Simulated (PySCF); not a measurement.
```xyz
17
charge 0, multiplicity 1
C    -1.9862   -0.9543   -0.3920
C    -0.7604   -0.2756    0.2113
C    -0.9943    1.2282    0.3238
Si    0.8207   -0.6586   -0.8008
Si    2.6805    0.3791    0.0918
H    -1.8407   -2.0306   -0.4555
H    -2.8730   -0.7646    0.2129
H    -2.1744   -0.5772   -1.3953
H    -0.6296   -0.6697    1.2264
H    -0.1563    1.7178    0.8172
H    -1.8955    1.4383    0.8998
H    -1.1168    1.6715   -0.6632
H     0.5517   -0.2504   -2.1898
H     0.9466   -2.1248   -0.8431
H     2.6142    1.8437    0.0463
H     2.9091    0.0331    1.4988
H     3.8975    0.0061   -0.6322
```

Describe the molecule in this file.

Formula C₃H₁₂Si₂. As SMILES it reads `CC(C)[SiH2][SiH3]`. It has no ring. Among its groups: Si–H bond. This geometry has C1 symmetry. Coordination: 3 C tetrahedral; 2 Si tetrahedral.

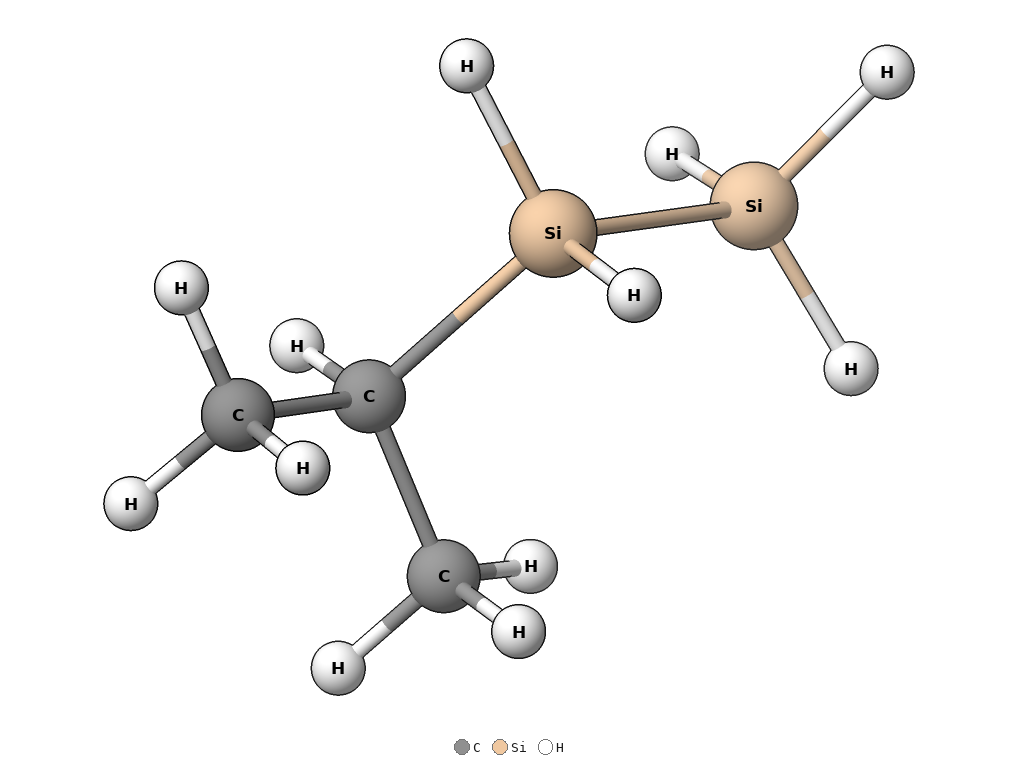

Figure made from data computed with PySCF.

Timing: the B3LYP/pcJ-1 indirect spin-spin coupling run behind this (17 atoms in its input) took 98 s of wall time on one thread (processor not recorded).
